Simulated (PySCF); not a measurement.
Run report: C3H5FOS, NMR shielding calculation

- system: C3H5FOS
- method: GIAO PBE0/pcSseg-1 NMR shielding, non-relativistic, gas phase (PySCF 2.14.0)

The geometry comes from this level: GFN2-xTB. Figures and captions count atoms from 1; the log counts them from 0 in places.

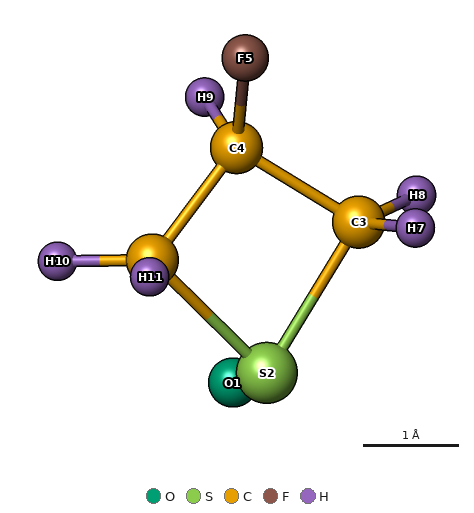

**Figure 1.** The input geometry (ball-and-stick view, seen at a tilt; atoms are numbered from 1 in the order of the input). Bond lengths as drawn: C–C 1.52 Å, C–F 1.38 Å, C–H 1.08 to 1.09 Å, C–S 1.87 Å and O–S 1.45 Å.

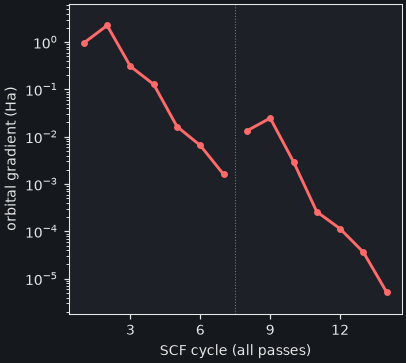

**Figure 2.** Convergence of the self-consistent field: orbital gradient against the SCF cycle. The dotted line marks the change from a coarse to the final integration grid. The first 7 cycles use a coarse grid, the final grid takes over at cycle 8, and the field converges after 14 cycles in all.

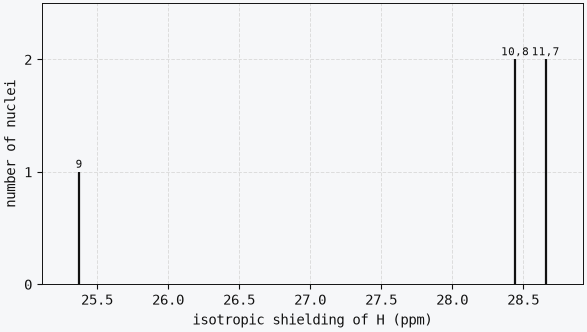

**Figure 3.** Isotropic shieldings of the hydrogen nuclei in this fixed geometry, labelled by atom number; shielding grows to the right, so chemical shift grows to the left. The least shielded is H9 (25.4 ppm), the most shielded H7 (28.7 ppm).

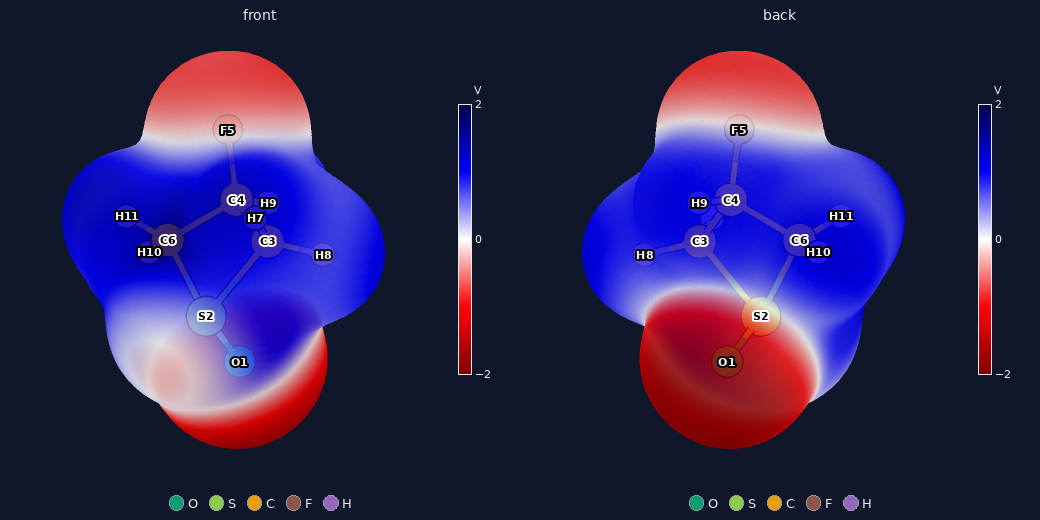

**Figure 4.** The molecular electrostatic potential painted on the density surface at 0.002 e/bohr³, seen at a tilt and from behind; red is negative and blue positive. Its dipole moment is 2.01 D.

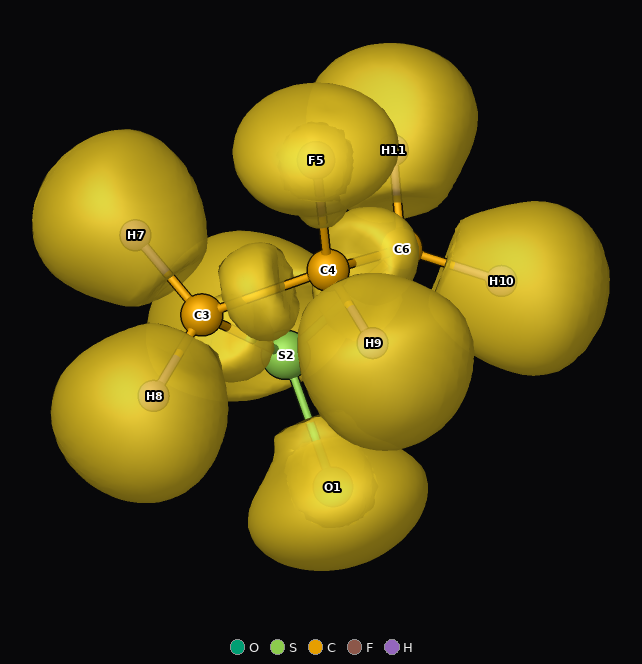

**Figure 5.** Isosurface of the ELF at 0.75 (yellow), seen at an oblique angle. Core shells and regions of very low density are left out. Along the contacts the grid gives the following. C–F (1.38 Å): the ELF peaks at about 0.85 between the atoms, which marks a polar covalent bond.

The input that produced these results follows, with the program's output.

### The input
```
{"job": {"kind": "nmr", "xc": "PBE0", "basis": "pcSseg-1"}, "charge": 0, "multiplicity": 1}
O      2.177987    -0.977361    -0.251625
S      1.327219    -0.382598     0.767554
C      0.449851     1.074085    -0.013230
C     -0.676655     0.172415    -0.496161
F     -1.927835     0.732205    -0.361583
C     -0.418941    -0.981939     0.461155
H      0.118753     1.757947     0.763154
H      1.022549     1.594113    -0.773701
H     -0.577776    -0.111775    -1.547980
H     -0.489482    -1.984259     0.052170
H     -1.000247    -0.890161     1.374285
```

The first line tells a small driver script what to run in PySCF; the rest is the geometry in Å.

Command:
```bash
OMP_NUM_THREADS=1 python <driver script> task.json out
```

### Output
```
coarse grid: 10160 points
cycle   1  E = -689.7839328097  dE =  1.128e+00  |g| = 9.579e-01  |ddm| = 3.158e+00
cycle   2  E = -688.9201206692  dE =  8.638e-01  |g| = 2.249e+00  |ddm| = 3.469e+00
cycle   3  E = -689.9332318909  dE = -1.013e+00  |g| = 3.067e-01  |ddm| = 2.965e+00
cycle   4  E = -689.9510053783  dE = -1.777e-02  |g| = 1.277e-01  |ddm| = 4.043e-01
cycle   5  E = -689.9540797169  dE = -3.074e-03  |g| = 1.640e-02  |ddm| = 1.110e-01
cycle   6  E = -689.9541311200  dE = -5.140e-05  |g| = 6.537e-03  |ddm| = 1.977e-02
cycle   7  E = -689.9541391617  dE = -8.042e-06  |g| = 1.600e-03  |ddm| = 6.309e-03
final grid: 95048 points
cycle   8  E = -690.0094099897  dE = -8.844e-06  |g| = 1.334e-02  |ddm| = 2.763e-02
cycle   9  E = -690.0093167086  dE =  9.328e-05  |g| = 2.474e-02  |ddm| = 3.498e-02
cycle  10  E = -690.0094476906  dE = -1.310e-04  |g| = 2.955e-03  |ddm| = 2.488e-02
cycle  11  E = -690.0094493394  dE = -1.649e-06  |g| = 2.598e-04  |ddm| = 2.555e-03
cycle  12  E = -690.0094493502  dE = -1.087e-08  |g| = 1.137e-04  |ddm| = 2.842e-04
cycle  13  E = -690.0094493520  dE = -1.779e-09  |g| = 3.625e-05  |ddm| = 1.092e-04
cycle  14  E = -690.0094493523  dE = -2.847e-10  |g| = 5.177e-06  |ddm| = 4.458e-05
converged SCF energy = -690.0094493523

GIAO shielding tensors (ppm)
atom      isotropic    diamagn.    paramagn.     s11        s22        s33       span
  0 O      279.201     395.851    -116.650     13.821    306.608    517.174    503.353
  1 S      179.827    1050.796    -870.968    -55.964     82.489    512.957    568.921
  2 C      126.446     255.329    -128.883     91.069    121.574    166.695     75.625
  3 C       96.078     243.195    -147.117     65.306     80.011    142.918     77.613
  4 F      339.057     471.689    -132.632    259.494    373.396    384.282    124.787
  5 C      126.415     255.318    -128.903     91.023    121.551    166.673     75.649
  6 H       28.659      30.292      -1.633     26.400     28.220     31.356      4.956
  7 H       28.444      29.884      -1.440     26.189     26.684     32.459      6.269
  8 H       25.374      29.707      -4.333     21.968     25.972     28.183      6.215
  9 H       28.442      29.882      -1.440     26.188     26.682     32.457      6.269
 10 H       28.657      30.291      -1.633     26.399     28.220     31.353      4.955
```

### Key numbers

```json
{"quantity": "outcome", "value": "converged"}
{"quantity": "total energy", "value": "−690.009449 hartree"}
{"quantity": "HOMO", "value": "−6.92 eV"}
{"quantity": "LUMO", "value": "0.06 eV"}
{"quantity": "dipole moment", "value": "2.01 D"}
{"quantity": "isotropic shielding, O", "value": "279.2 ppm"}
{"quantity": "isotropic shielding, S", "value": "179.8 ppm"}
{"quantity": "isotropic shielding, C", "value": "96.1 to 126.4 ppm"}
{"quantity": "isotropic shielding, F", "value": "339.1 ppm"}
{"quantity": "isotropic shielding, H", "value": "25.4 to 28.7 ppm"}
{"quantity": "hardware", "value": "1 CPU thread, shared host"}
{"quantity": "wall time", "value": "16 s"}
{"quantity": "peak memory", "value": "0.65 GiB"}
```

Hardware: one thread of Arm Neoverse V2. The machine was shared with other jobs.
